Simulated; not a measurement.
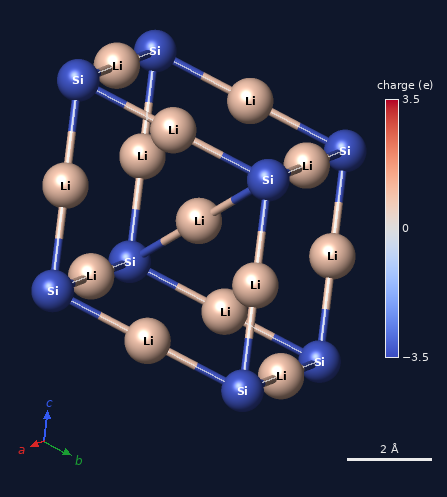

This ball-and-stick model is shown slightly off an axis. The parallelepiped is the simulation cell. The atoms of this Li4Si cell are coloured by their Bader charge.

Theory: DFT PBE, scalar-relativistic, plane waves, PAW. Numerical settings: plane-wave cutoff 420 eV, an 8×8×8 grid in reciprocal space, Gaussian smearing of 0.02 eV, no spin polarisation.

Which atoms are positive and which negative?

Answer. Most positive: Li; most negative: Si. Charges: about Li +0.8 e; Si -3.3 e.

The initial geometry was a random cell made by a generator, so it need not be a real form of the compound. Earlier steps of the study may have refined or changed the cell and positions. A calculation with the program used it as input.

Time and hardware: the PBE single point behind this (5 atoms in its input) took 80 s of wall time on one thread of Intel Xeon Platinum 8488C (Sapphire Rapids), with a peak memory of 0.43 GiB. The host was shared, and the program was a development build.
